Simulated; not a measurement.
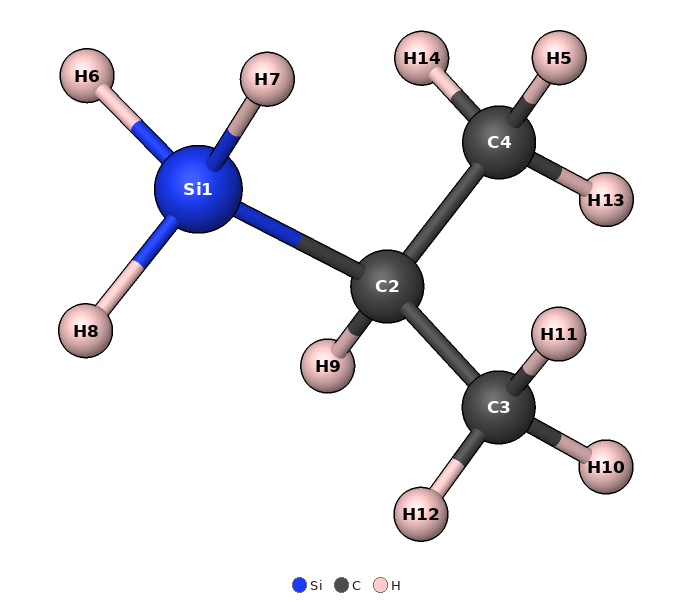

Harmonic vibrations computed with RKS PBE0-D4/def2-TZVP at a stationary point of the same level.

**Minimum or transition state?**

A minimum: no imaginary frequency, and the lowest mode lies at 139 cm⁻¹.

**How many vibrational modes are there, and where do they lie?**

36 modes: 139, 215, 223, 227, 283, 355, 584, 638, 683, 909, 924, 925, 945, 945, 987, 1029, 1118, 1188, 1264, 1322, 1393, 1413, 1478, 1487, 1497, 1499, 2206, 2212, 2214, 3026, 3030, 3032, 3095, 3097, 3113, 3115 cm⁻¹.

Time and hardware: a run of the PBE0-D4/def2-TZVP vibrational analysis behind this (14 atoms in its input) took 3.1 min (wall time) on 4 threads of Arm Neoverse V2. The host was shared, and the program was a development build.
